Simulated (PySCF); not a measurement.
```xyz
9

O     1.2139   -0.2713   -0.2789
C     0.1896    0.1244    0.0647
O    -0.8525    0.5600    0.3604
F    -2.6546    0.4121    2.2723
H    -2.0220    0.4800    1.5777
F    -1.6711   -1.2059    3.9509
H    -2.1603   -0.5929    3.4226
F     0.3010   -1.3233    2.3222
H    -0.3300   -1.3918    3.0153
```

Geometry: PBE0-D3(BJ)/def2-SVPD.

All numbers below come from PySCF 2.14.0, wB97M-D3(BJ)/def2-SVPD, SCF density, gas phase.

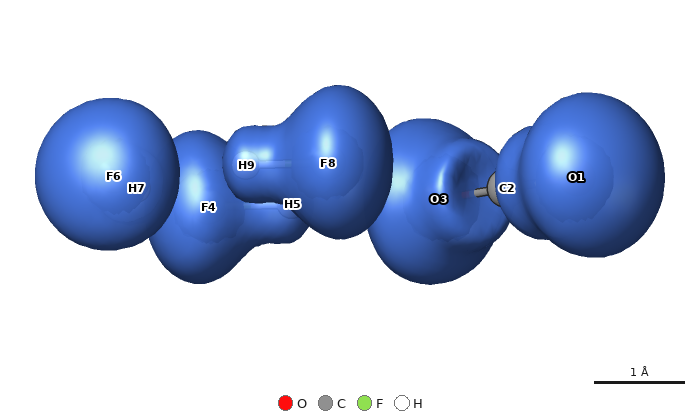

CO$_{2}$···HF···HF···HF. Isosurface of the electron localisation function at 0.75 (blue), seen from one side. Core shells and regions of very low density are left out.

> What do the ELF domains correspond to?

At this value the surface marks out two regions on O in which the atom's valence shell and bonds are merged and three joined regions spread over several atoms (F, H), in which their bonds and any lone pairs are merged.

Values along some short contacts:
F4···H7 (1.61 Å): the ELF dips to about 0.10 between them; by its geometry a hydrogen bond between the two molecules, with no shared pair. C–O (1.15 Å): the ELF peaks at about 0.85 between the atoms; a short, multiple covalent bond.

The PySCF run behind this (9 atoms in its input) needed 81 s of wall time on one thread of Arm Neoverse V2, with a peak memory of 0.76 GiB. The host was shared, so the time is rough.
